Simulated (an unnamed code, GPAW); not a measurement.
## Cutoff, mesh and smearing for a 6-layer slab of Hf(0001)

Aim: the settings at which the work function of a 6-layer slab of Hf(0001) stops moving.

Calculated with GPAW 26.7.0 and the unnamed code; unnamed-code plane waves; slab in vacuum with a dipole correction, relaxation, in the first sound run; inputs show where later runs differ.

## Step 1: Set-up

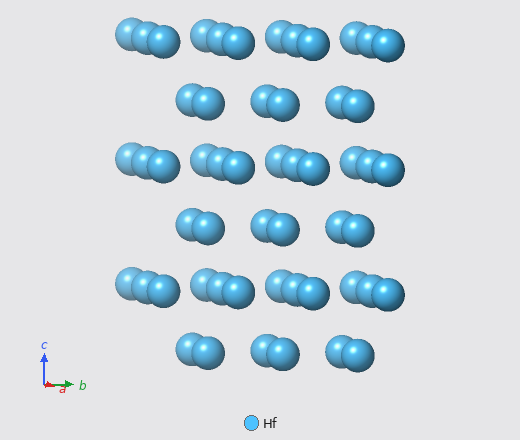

The starting structure, seen from the side, with the c axis up (hafnium blue). 2×3×1 cells are drawn. Some periodic images of atoms are drawn too.

The cell holds 6 atoms: 6 Hf. Its edges and angles: a = 3.200 Å, b = 3.200 Å, c = 26.656 Å, α = 90.0°, β = 90.0°, γ = 60.0°. Vacuum lies along c.

## Step 2: Relaxing the atoms

The atoms are relaxed first, since the surface dipole, and with it the work function, follows the positions of the outer layers. The lowest 3 atoms are held at bulk positions and keep their forces.

Contents of input.yaml:

```yaml
crystal:
  lattice:
    - [3.2, 0.0, 0.0]
    - [1.6, 2.7712812921, 0.0]
    - [0.0, 0.0, 26.656]
  atoms:
    - { symbol: Hf, position: [0.6666666667, 0.6666666667, 0.262605042] }
    - { symbol: Hf, position: [0.0, 0.0, 0.3575630252] }
    - { symbol: Hf, position: [0.6666666667, 0.6666666667, 0.4525210084] }
    - { symbol: Hf, position: [0.0, 0.0, 0.5474789916] }
    - { symbol: Hf, position: [0.6666666667, 0.6666666667, 0.6424369748] }
    - { symbol: Hf, position: [0.0, 0.0, 0.737394958] }
kpoints:
  mp_grid: { grid: [11, 11, 1] }
hamiltonian:
  xc: pbe
scf:
  occupations: { method: fermi_dirac, width: 0.1 }
efield:
  axis: 3
  dipole_correction: true
  ramp_width: 0.05
relax:
  f_tol: 0.02
  max_steps: 60
  constraints: [{ sites: [0, 1, 2] }]
output:
  write_potential: true
  write_density: true
  volumetric_format: npy
```

The run is started by

```
> dft run input.yaml --threads 2 --pin off --max-ram 4096MiB --backend cpu --events-out ev --progress --plain --runs-dir out
```

Numbers of over 12 decimals in the logs are rounded to 6 here.

Log:

```text
Engine: dft, x86_64-unknown-linux-gnu
Pseudopotentials: kind: paw
Pseudopotential: Hf, paw, valence charge 26, recommended cutoff 420 eV (normal), Hf.paw
Functional definition: PBE
  parameter kappa = 0.804
  parameter beta = 0.066725
  exchange = pbe_x(kappa = kappa, mu = beta*pi^2/3)
  correlation = pbe_c(beta = beta)
Crystal: 6 atoms, lattice volume = 236.388 Å³
Basis set: ecut = 420 eV, 4685 PW (Γ), exchange–correlation on 48×48×360 points (8 copies of the dense FFT grid, shifted against one another)
Bands: 94, of which v1, the nominal top of the filled ones, is band 78 counted from 1 (77 counted from 0)
Symmetry: 6 space group operations
k-points: 16 of 121 (time reversal used)
Non-local potential: Hf, projectors of the file, l = 0: 3, l = 1: 2, l = 2: 2, l = 3: 3
PAW form: soft (Blöchl's): semilocal exchange-correlation on the pseudo side does not see the compensation charge
PAW one-centre angular grid: Hf, 590 points (default); XC on 64 Gauss nodes
Initial density: superposition of atomic densities (neutral atoms: chi_scale 0, normalization atom), corrected by the library's trained network
Initial wavefunctions: pseudopotential atomic-orbital guess
Functional: x = pbe(κ = 0.804, μ = 0.219515), c = pbe(β = 0.066725)
SCF iter   1: F=—  HF=-94326.459635 eV  |F-HF|=—  |Δ(HF+E_count)|=         —  Δρ=1.09e-2  dr2=1.45e1  ethr=1.77e-3  p=0.000 e·Å  D=3.69e-14 V/Å  ΔV_dip=-0.00 eV  dr2_dipole=2.47e-6  V_vac-E_F(+/−)=4.60/4.60 eV  ⟨swp⟩=5.1  Hψ=4727  notcnv=0  defer=10
efield: sawtooth ramp at fractional position 0.9750 (placed from the atoms, in the widest stretch of the axis that holds none; the zero of the levels goes with the place), width 0.0500; the density the first Hamiltonian is built on has a dipole p = 0.000 e·Å; the dipole correction subtracts the counter field D = 3.69e-14 V/Å, which shifts the + side's vacuum level by -0.00 eV against the − side's; the planar-averaged density in the ramp window peaks in size at 9.4e-5 e/Å³
preconditioner: auto → LDOS  [metal: Δε(μ)=0.009 eV  Ē_g=17.094 eV  σ=0.100 eV  W_gap=0.02  n_scr=74 (ndim 8)  ℏωp=29.0 eV  f_vac=0.394  D(μ)=8.12/eV (n_scr^D=74)  β→1.0]
SCF iter   2: F=—  HF=-94326.269728 eV  |F-HF|=—  |Δ(HF+E_count)|=   1.90e-1  Δρ=2.76e-3  dr2=1.57e-1  ethr=1.77e-3  p=-0.000 e·Å  D=-2.79e-5 V/Å  ΔV_dip=0.00 eV  dr2_dipole=9.59e-6  V_vac-E_F(+/−)=4.31/4.31 eV  ⟨swp⟩=2.2  Hψ=1907  notcnv=0  defer=17
SCF iter   3: F=—  HF=-94326.264638 eV  |F-HF|=—  |Δ(HF+E_count)|=   5.09e-3  Δρ=1.66e-3  dr2=3.04e-2  ethr=1.01e-4  p=-0.000 e·Å  D=-9.09e-6 V/Å  ΔV_dip=0.00 eV  dr2_dipole=3.14e-7  V_vac-E_F(+/−)=4.37/4.37 eV  ⟨swp⟩=2.0  Hψ=2878  notcnv=0  defer=17
SCF iter   4: F=—  HF=-94326.262166 eV  |F-HF|=—  |Δ(HF+E_count)|=   2.47e-3  Δρ=3.04e-4  dr2=4.50e-4  ethr=1.95e-5  p=-0.000 e·Å  D=-5.64e-6 V/Å  ΔV_dip=0.00 eV  dr2_dipole=3.61e-9  V_vac-E_F(+/−)=4.36/4.36 eV  ⟨swp⟩=2.0  Hψ=2849  notcnv=0  defer=17
SCF iter   5: F=—  HF=-94326.262100 eV  |F-HF|=—  |Δ(HF+E_count)|=   6.69e-5  Δρ=1.36e-4  dr2=5.47e-5  ethr=2.89e-7  p=-0.000 e·Å  D=-2.57e-6 V/Å  ΔV_dip=0.00 eV  dr2_dipole=1.69e-8  V_vac-E_F(+/−)=4.35/4.35 eV  ⟨swp⟩=2.1  Hψ=2541  notcnv=0  defer=17
SCF iter   6: F=-94326.262121 eV  HF=-94326.262117 eV  |F-HF|=3.52e-6  |Δ(HF+E_count)|=   1.79e-5  Δρ=5.25e-5  dr2=9.34e-6  ethr=6.41e-9  p=-0.000 e·Å  D=-1.36e-6 V/Å  ΔV_dip=0.00 eV  dr2_dipole=8.46e-9  V_vac-E_F(+/−)=4.35/4.35 eV  ⟨swp⟩=15.7  Hψ=19595  notcnv=0
WARN: efield: at this solve's end the planar-averaged density reaches 1.14e-5 e/Å³ inside the ramp window [0.9375, 0.0625] (bound 1e-5 e/Å³); the window's nearer edge stands 5.33 Å from this solve's nearest atom along the axis. Its work functions, free energy, forces, stress, dipole, levels and responses can be off, and this figure does not tell by how much. A short vacuum, a low `basis.ecutwfc` or `basis.ecutrho_ratio` and negative occupations (`scf.occupations.method`) can put density there. See the manual's quickstart, § The vacuum guard
SCF 1 converged in 6 iterations: F = -94326.262121 eV  dr2 = 9.34e-6
  greatest PAW one-centre occupation: 0.999 electrons in one spin orbital (limit 2), on the Hf atom at site 0 (counted from 0), in its partial waves of l = 0
relax step   1: F+E_penalty+E_count = -94326.26212097 eV  Δ(F+E_penalty+E_count) = +0.000e0 eV  max|allowed force component| = 6.993e-1 eV/Å  Δτ_max = 0.0000 Å  (6 SCF iters, dr2 threshold 1.00e-5 eV, accepted)
Initial density: handed on by an earlier stage of this run
Initial wavefunctions: those handed on with the density
iter 1 solved again at ethr=1.16e-3 eV; its pass at ethr=3.10e-3 eV (dr2=1.80e0 eV) is discarded
SCF iter   1: F=—  HF=-94326.370009 eV  |F-HF|=—  |Δ(HF+E_count)|=         —  Δρ=7.73e-3  dr2=1.94e0  ethr=1.16e-3  p=-0.000 e·Å  D=-1.36e-6 V/Å  ΔV_dip=0.00 eV  dr2_dipole=5.81e-1  V_vac-E_F(+/−)=4.37/4.37 eV  ⟨swp⟩=1.0  Hψ=4701  notcnv=0  defer=13
efield: sawtooth ramp at fractional position 0.9750 (handed on by an earlier solve), width 0.0500; the density the first Hamiltonian is built on has a dipole p = -0.000 e·Å; the dipole correction subtracts the counter field D = -1.36e-6 V/Å, which shifts the + side's vacuum level by +0.00 eV against the − side's; the planar-averaged density in the ramp window peaks in size at 1.2e-5 e/Å³
preconditioner: auto → LDOS  [metal: Δε(μ)=0.066 eV  Ē_g=17.096 eV  σ=0.100 eV  W_gap=0.16  n_scr=74 (ndim 8)  ℏωp=29.0 eV  f_vac=0.402  D(μ)=6.55/eV (n_scr^D=18)  β→1.0]
SCF iter   2: F=—  HF=-94326.284618 eV  |F-HF|=—  |Δ(HF+E_count)|=   8.54e-2  Δρ=5.25e-3  dr2=3.88e-1  ethr=1.16e-3  p=0.011 e·Å  D=8.79e-3 V/Å  ΔV_dip=-0.23 eV  dr2_dipole=4.11e-2  V_vac-E_F(+/−)=4.11/4.35 eV  ⟨swp⟩=3.1  Hψ=2469  notcnv=0  defer=13
SCF iter   3: F=—  HF=-94326.256242 eV  |F-HF|=—  |Δ(HF+E_count)|=   2.84e-2  Δρ=2.10e-3  dr2=2.42e-2  ethr=2.49e-4  p=0.005 e·Å  D=4.16e-3 V/Å  ΔV_dip=-0.11 eV  dr2_dipole=1.16e-4  V_vac-E_F(+/−)=4.24/4.35 eV  ⟨swp⟩=2.3  Hψ=3027  notcnv=0  defer=22
SCF iter   4: F=—  HF=-94326.251472 eV  |F-HF|=—  |Δ(HF+E_count)|=   4.77e-3  Δρ=5.41e-4  dr2=1.27e-3  ethr=1.55e-5  p=0.006 e·Å  D=4.76e-3 V/Å  ΔV_dip=-0.13 eV  dr2_dipole=4.87e-4  V_vac-E_F(+/−)=4.22/4.35 eV  ⟨swp⟩=2.2  Hψ=2889  notcnv=0  defer=23
SCF iter   5: F=—  HF=-94326.251791 eV  |F-HF|=—  |Δ(HF+E_count)|=   3.19e-4  Δρ=2.74e-4  dr2=3.35e-4  ethr=8.11e-7  p=0.006 e·Å  D=4.66e-3 V/Å  ΔV_dip=-0.12 eV  dr2_dipole=4.60e-5  V_vac-E_F(+/−)=4.23/4.35 eV  ⟨swp⟩=2.6  Hψ=2745  notcnv=0  defer=23
[...]
SCF iter   9: F=-94326.313651 eV  HF=-94326.313651 eV  |F-HF|=1.79e-8  |Δ(HF+E_count)|=   6.82e-8  Δρ=2.11e-6  dr2=2.31e-8  ethr=6.41e-11  p=0.001 e·Å  D=6.59e-4 V/Å  ΔV_dip=-0.02 eV  dr2_dipole=9.99e-10  V_vac-E_F(+/−)=4.34/4.36 eV  ⟨swp⟩=10.9  Hψ=12524  notcnv=0
WARN: efield: at this solve's end the planar-averaged density reaches 1.14e-5 e/Å³ inside the ramp window [0.9375, 0.0625] (bound 1e-5 e/Å³); the window's nearer edge stands 5.33 Å from this solve's nearest atom along the axis. Its work functions, free energy, forces, stress, dipole, levels and responses can be off, and this figure does not tell by how much. A short vacuum, a low `basis.ecutwfc` or `basis.ecutrho_ratio` and negative occupations (`scf.occupations.method`) can put density there. See the manual's quickstart, § The vacuum guard
SCF 3 converged in 9 iterations: F = -94326.313651 eV  dr2 = 2.31e-8
relax step   3: F+E_penalty+E_count = -94326.31365126 eV  Δ(F+E_penalty+E_count) = -5.153e-2 eV  max|allowed force component| = 1.300e-1 eV/Å  Δτ_max = 0.0733 Å  (9 SCF iters, accepted)
[...]
relax step   4: F+E_penalty+E_count = -94326.31397326 eV  Δ(F+E_penalty+E_count) = -3.220e-4 eV  max|allowed force component| = 7.922e-2 eV/Å  Δτ_max = 0.0189 Å  (6 SCF iters, dr2 threshold 1.06e-6 eV, accepted)
SCF iter   1: F=—  HF=-94326.316575 eV  |F-HF|=—  |Δ(HF+E_count)|=         —  Δρ=1.05e-3  dr2=3.67e-2  ethr=3.43e-4  p=0.001 e·Å  D=8.90e-4 V/Å  ΔV_dip=-0.02 eV  dr2_dipole=7.52e-4  V_vac-E_F(+/−)=4.33/4.36 eV  ⟨swp⟩=2.2  Hψ=2098  notcnv=0  defer=21
efield: sawtooth ramp at fractional position 0.9734 (placed anew in the vacuum of the place that an earlier solve handed on: the zero of the levels moves with the ramp), width 0.0500; the density the first Hamiltonian is built on has a dipole p = 0.001 e·Å; the dipole correction subtracts the counter field D = 8.90e-4 V/Å, which shifts the + side's vacuum level by -0.02 eV against the − side's; the planar-averaged density in the ramp window peaks in size at 9.8e-6 e/Å³
preconditioner: auto → LDOS  [metal: Δε(μ)=0.036 eV  Ē_g=17.064 eV  σ=0.100 eV  W_gap=0.09  n_scr=74 (ndim 8)  ℏωp=29.0 eV  f_vac=0.400  D(μ)=7.00/eV (n_scr^D=36)  β→1.0]
SCF iter   2: F=—  HF=-94326.315497 eV  |F-HF|=—  |Δ(HF+E_count)|=   1.08e-3  Δρ=4.74e-4  dr2=5.46e-3  ethr=2.35e-5  p=0.002 e·Å  D=1.77e-3 V/Å  ΔV_dip=-0.05 eV  dr2_dipole=1.16e-4  V_vac-E_F(+/−)=4.31/4.36 eV  ⟨swp⟩=1.1  Hψ=1745  notcnv=0  defer=21
SCF iter   3: F=—  HF=-94326.315226 eV  |F-HF|=—  |Δ(HF+E_count)|=   2.70e-4  Δρ=1.45e-4  dr2=1.80e-4  ethr=3.50e-6  p=0.002 e·Å  D=1.28e-3 V/Å  ΔV_dip=-0.03 eV  dr2_dipole=8.45e-6  V_vac-E_F(+/−)=4.32/4.36 eV  ⟨swp⟩=2.0  Hψ=2234  notcnv=0  defer=21
SCF iter   4: F=—  HF=-94326.315203 eV  |F-HF|=—  |Δ(HF+E_count)|=   2.31e-5  Δρ=5.88e-5  dr2=4.29e-5  ethr=1.15e-7  p=0.002 e·Å  D=1.26e-3 V/Å  ΔV_dip=-0.03 eV  dr2_dipole=1.28e-5  V_vac-E_F(+/−)=4.32/4.36 eV  ⟨swp⟩=2.0  Hψ=2735  notcnv=0  defer=21
SCF iter   5: F=—  HF=-94326.315019 eV  |F-HF|=—  |Δ(HF+E_count)|=   1.84e-4  Δρ=1.83e-5  dr2=2.37e-6  ethr=2.75e-8  p=0.002 e·Å  D=1.20e-3 V/Å  ΔV_dip=-0.03 eV  dr2_dipole=4.92e-8  V_vac-E_F(+/−)=4.32/4.36 eV  ⟨swp⟩=2.0  Hψ=2379  notcnv=0  defer=21
SCF iter   6: F=—  HF=-94326.315020 eV  |F-HF|=—  |Δ(HF+E_count)|=   5.24e-7  Δρ=7.43e-6  dr2=1.02e-6  ethr=1.52e-9  p=0.001 e·Å  D=1.14e-3 V/Å  ΔV_dip=-0.03 eV  dr2_dipole=5.01e-7  V_vac-E_F(+/−)=4.33/4.36 eV  ⟨swp⟩=2.1  Hψ=2394  notcnv=0  defer=21
SCF iter   7: F=—  HF=-94326.315020 eV  |F-HF|=—  |Δ(HF+E_count)|=   5.15e-9  Δρ=3.55e-6  dr2=2.03e-7  ethr=6.54e-10  p=0.001 e·Å  D=1.11e-3 V/Å  ΔV_dip=-0.03 eV  dr2_dipole=5.17e-8  V_vac-E_F(+/−)=4.33/4.36 eV  ⟨swp⟩=2.0  Hψ=2128  notcnv=0  defer=21
SCF iter   8: F=-94326.315020 eV  HF=-94326.315020 eV  |F-HF|=8.03e-9  |Δ(HF+E_count)|=   6.55e-9  Δρ=1.14e-6  dr2=8.61e-9  ethr=6.41e-11  p=0.001 e·Å  D=1.09e-3 V/Å  ΔV_dip=-0.03 eV  dr2_dipole=5.02e-9  V_vac-E_F(+/−)=4.33/4.36 eV  ⟨swp⟩=12.6  Hψ=13505  notcnv=0
SCF 5 converged in 8 iterations: F = -94326.315020 eV  dr2 = 8.61e-9
  Residual-converged pass: ⟨swp⟩=1.2  Hψ=1578  notcnv=0  max |occ|·‖R‖ = 7.1e-9 eV (tolerance 1.0e-8 eV)  dr2=8.61e-9  dr2_onsite=3.46e-9  max |Δocc| = 6.1e-12
relax step   5: F+E_penalty+E_count = -94326.31501986 eV  Δ(F+E_penalty+E_count) = -1.047e-3 eV  max|allowed force component| = 3.938e-3 eV/Å  Δτ_max = 0.0225 Å  (8 SCF iters, accepted)
NSCF: frozen V_eff on 16 k-points
the band table was solved once a step of the walk had ended and its energy, with any forces and stress, was formed, with the checks that follow a solve (6704 applications of the Hamiltonian). They found nothing against the state; the energy, forces and stress were not computed again (output.eigenvalues in the input reference)
WARN: The output density's exchange-correlation potential varies sharply where the density is thin. Do not read a vacuum level from v_tot or v_xc, or from such a field of the output density. On a cell that repeats whose density bears no net charge and no dipole along the vacuum's axis use v_es (v_loc + v_h of the components); under efield.dipole_correction with no amplitude use v_es + v_field, which holds any externa [...]
SCF converged after 8 iterations
Free energy (F): -94326.315020 eV
Harris-Foulkes:  -94326.315020 eV  (|F-HF|=8.03e-9)
Internal energy: -94326.077255 eV  (E = F + TS)
E sigma→0 (E₀):  -94326.196137 eV
Entropy (-TS):   -0.237765 eV (-39.628 meV/atom)
Fermi energy:    9.528552 eV
Dipole field:    D = 0.000998 V/Å  (p = 0.001304 e·Å, saw-weighted, corrected)
Work function:   Φ+ = 4.3281 eV   Φ− = 4.3548 eV
Levels:          The Fermi level and band energies are counted from a zero that moves with the ramp; work functions are not
--- Per-component energies (eV) ---
  E_band       = -1403.214773
  E_kinetic    = 2541.820956
  E_local      = -242119.942243  (includes V_loc(G=0)·N_el)
  E_nonlocal   = -7466.432424
  E_hartree    = 119351.303357
  E_xc         = -1798.255770
  E_vxc        = -1593.798836  (∫ρ·V_xc dr)
  E_paw        = -41566.173770  (= ΣΔE_a)
  E_vpaw       = 8532.516788  (= ΣTr[D̂ρ^β])
  E_aug_tail   = -0.000008  (compensation charges beyond the density's cutoff)
  E_efield     = 0.000001  (sawtooth field / dipole correction)
  E_vefield    = -0.005744  (∫n·V_field dr)
  E_ewald      = 76731.602646
  E_smearing   = -0.237765  (= −TS)
  E_closure    = -0.000000  (closes the sum)
  Σ components = -94326.315020   (vs F -94326.315020, Δ=0.00e0)
--- Forces (eV/Å), atoms counted from 1 ---
  atom   1  Hf     0.00000000     0.00000000     0.55745450
  atom   2  Hf    -0.00000000    -0.00000000    -0.72552956
  atom   3  Hf    -0.00000000     0.00000000     0.17305199
  atom   4  Hf     0.00000000    -0.00000000     0.00057245
  atom   5  Hf     0.00000000     0.00000000    -0.00393778
  atom   6  Hf     0.00000000    -0.00000000    -0.00163190
  max |Σ_I F_I| component: 2.03e-5 eV/Å
--- Band table (eV; the first three rows and the last of 16) ---
  k-point 0: bands = [... 74 lower, 9.7957, 9.9748, 10.1210, 10.5600, 10.5600, 10.5985, 10.5985, 10.6736, ... 12 higher]
  k-point 1: bands = [... 74 lower, 9.5925, 9.8044, 9.9217, 10.2304, 10.3192, 10.4061, 10.6450, 10.7287, ... 12 higher]
  k-point 2: bands = [... 74 lower, 9.1772, 9.2798, 9.5207, 9.7136, 9.7569, 10.0933, 10.4506, 10.5710, ... 12 higher]
  k-point 15: bands = [... 74 lower, 8.2401, 8.5296, 8.6161, 9.2837, 9.3689, 9.6775, 9.7251, 9.7838, ... 12 higher]
--- Relaxed structure (5 steps of the walk, 4 accepted, 0 SCFs on fresh bases) ---
  F+E_penalty+E_count = -94326.31501986 eV   max|allowed force component| = 3.938e-3 eV/Å
  atoms:
    - { symbol: Hf, position: [0.666667, 0.666667, 0.262605042] }
    - { symbol: Hf, position: [0.0, 0.0, 0.357563] }
    - { symbol: Hf, position: [0.666667, 0.666667, 0.452521] }
    - { symbol: Hf, position: [-6.195556344560781e-19, 0, 0.546899] }
    - { symbol: Hf, position: [0.666667, 0.666667, 0.644890] }
    - { symbol: Hf, position: [-3.4339245364100475e-18, 0, 0.734179] }
```

It took 1.7 min on 2 threads of Intel Xeon at 2.70GHz, shared host; peak memory 0.75 GiB; 3.4 min of CPU time.

Step by step:

| step | energy less that of the first step (eV) | largest force component (eV/Å) |
| --- | --- | --- |
| 1 | 0.0000 | 0.6993 |
| 2 | 0.0103 | 0.9933 |
| 3 | -0.0515 | 0.1300 |
| 4 | -0.0519 | 0.0792 |
| 5 | -0.0529 | 0.0039 |

Relaxation step 2 was tried and not accepted.

The run keeps the 6 symmetry operations that it works with, so distortions that break them were not tested.

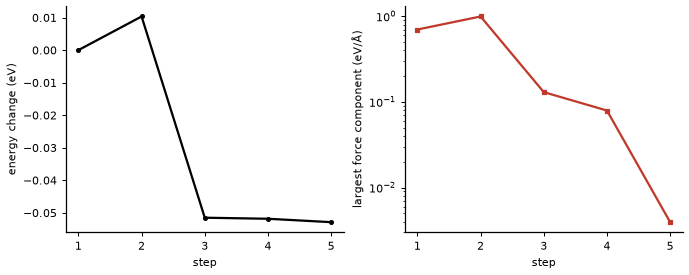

Energy and largest force along the relaxation.

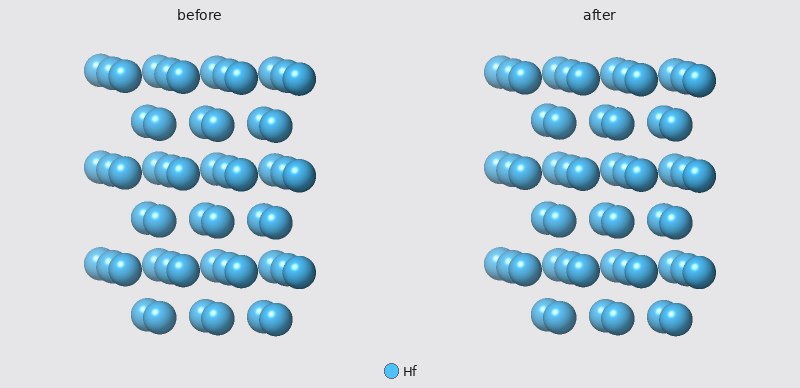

Before and after, at one scale.

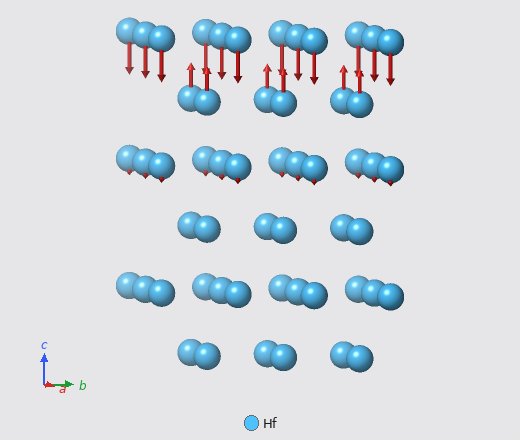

Displacements in the relaxation, exaggerated; the longest in the cell stands for 0.09 Å. 2×3×1 cells are drawn. Some periodic images of atoms are drawn too.

The atoms that moved most (Å):

| atom | dx | dy | dz | length |
| --- | --- | --- | --- | --- |
| Hf6 | 0.000 | 0.000 | -0.086 | 0.086 |
| Hf5 | 0.000 | 0.000 | 0.065 | 0.065 |
| Hf4 | 0.000 | 0.000 | -0.015 | 0.015 |

The relaxed structure:

```xyz
6
Lattice="3.2000 0.0000 0.0000 1.6000 2.7713 0.0000 0.0000 0.0000 26.6560" Properties=species:S:1:pos:R:3
Hf    3.2000    1.8475    7.0000
Hf    0.0000    0.0000    9.5312
Hf    3.2000    1.8475   12.0624
Hf    0.0000    0.0000   14.5781
Hf    3.2000    1.8475   17.1902
Hf    0.0000    0.0000   19.5703
```

This step gave:

- free energy: -94326.3150 eV
- smearing term TS: 0.2378 eV
- symmetry operations: 6
- upper work function: 4.328 eV
- lower work function: 4.355 eV
- dipole along the normal: 0.001304 e·Å
- dipole field: 9.98e-4 V/Å
- vacuum level above: 13.86 eV
- vacuum level below: 13.88 eV

The electrostatic potential energy of an electron (with the applied field's), less the Fermi level, planar mean oscillates, so the rows of the table below give means over windows of 2.52 Å about each position, cut where the curve ends. Its maxima inside the range that stand out by 2 % of the span (Å: eV): 8.3: -0.429, 10.8: -0.650, 13.3: -0.799, 15.8: -0.234, 18.4: -1.42. Its minima: 7.0: -13.8, 9.5: -13.5, 12.0: -13.5, 14.5: -13.5, 17.2: -13.5, 19.5: -13.7.

The electrostatic potential energy of an electron (with the applied field's), less the Fermi level, planar mean by z; means over each step:

| z (Å) | electrostatic potential energy of an electron (with the applied field's), less the Fermi level, planar mean (eV) |
| --- | --- |
| 1.26 | 4.35 |
| 3.78 | 4.20 |
| 6.30 | -5.80 |
| 8.82 | -7.24 |
| 11.34 | -7.34 |
| 13.86 | -7.44 |
| 16.38 | -6.95 |
| 18.90 | -8.04 |
| 21.42 | 1.57 |
| 23.94 | 4.32 |
| 26.46 | 4.33 |

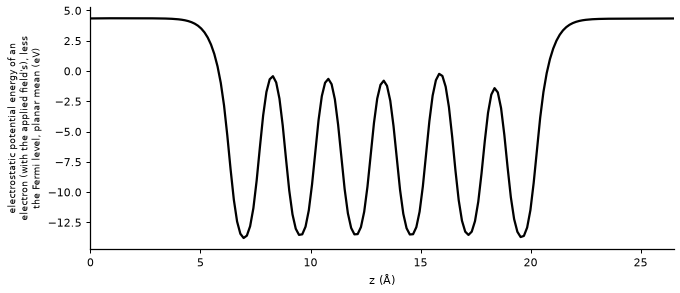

Electrostatic potential energy of an electron (with the applied field's), less the Fermi level, planar mean against z.

The valence density, planar mean oscillates, so the rows of the table below give means over windows of 2.52 Å about each position, cut where the curve ends. Its maxima inside the range that stand out by 2 % of the span (Å: e/Å³): 7.0: 3.06, 9.5: 3.04, 12.0: 3.02, 14.5: 3.03, 17.2: 3.08, 19.5: 3.07. Its minima: 8.3: 0.193, 10.8: 0.190, 13.3: 0.191, 15.8: 0.176, 18.4: 0.224.

Table of valence density, planar mean by z; means over each step:

| z (Å) | valence density, planar mean (e/Å³) |
| --- | --- |
| 1.26 | 1.5e-5 |
| 3.78 | 0.00408 |
| 6.30 | 1.05 |
| 8.82 | 1.16 |
| 11.34 | 1.16 |
| 13.86 | 1.16 |
| 16.38 | 1.12 |
| 18.90 | 1.23 |
| 21.42 | 0.0937 |
| 23.94 | 3.4e-4 |
| 26.46 | 0 |

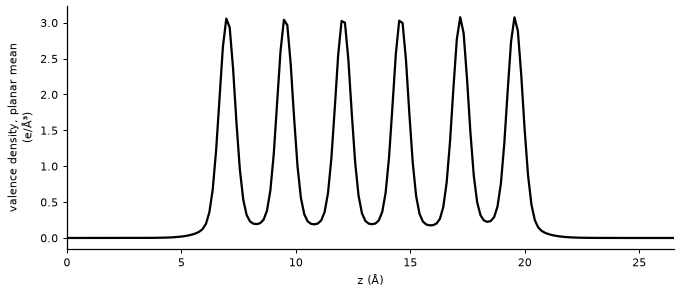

Valence density, planar mean, plotted against z.

The relaxation lowered the energy of the cell by 0.0529 eV.

(Part 1 of 3 ends here.)

[Logs are printed without paths, hosts, clocks, repeated set-up lines and the standing remarks that a program may print on its own settings, such as how far it seeks lower states.]

[Hosts, paths, dates, database ids (printed as entryN), source tags and the programs' standing remarks are cut or masked in the printed files.]
